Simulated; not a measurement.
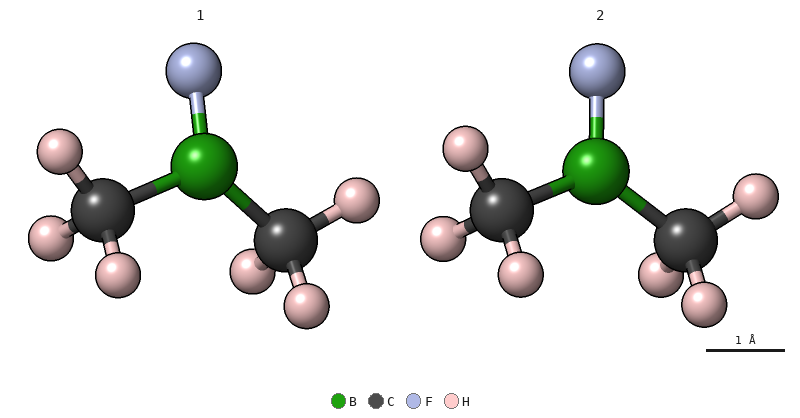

Two geometries of C2H6BF, drawn at one scale. One is the start of a relaxation, the other its converged end. A ball-and-stick model, seen at a tilt.

These are results of RKS PBE0-D4/def2-TZVP, not measurements. (force threshold 0.005 eV/Å; at most 200 steps)

Which of the two is the end point?

Answer. Structure 2 is the relaxed one. It is one of the separated products of a reaction. The atom that moves furthest after the best rigid fit is the B atom (0.21 Å). By element the largest moves are B 0.21 Å, H 0.13 Å, F 0.09 Å, C 0.02 Å. Some distances before and after: B–F 1.380 → 1.338 Å, B–C 1.584 → 1.564 Å. Among the angles between lasting bonds that change: C–B–C 121.5° → 125.4°, C–B–F 115.1° → 117.2°. The energy falls by 7.41 kcal/mol in 6 geometry steps. Largest force component: 2.8 eV/Å at the start, 0.0037 eV/Å at the end.

Cost: the PBE0-D4/def2-TZVP relaxation behind this (10 atoms in its input) took 7 s of wall time on 8 threads of Arm Neoverse V1. The command was `dft run in.yaml --threads 8 --pin off --events-out ev --progress --plain --max-ram 19148MiB`. The host was shared, and the program was a development build.
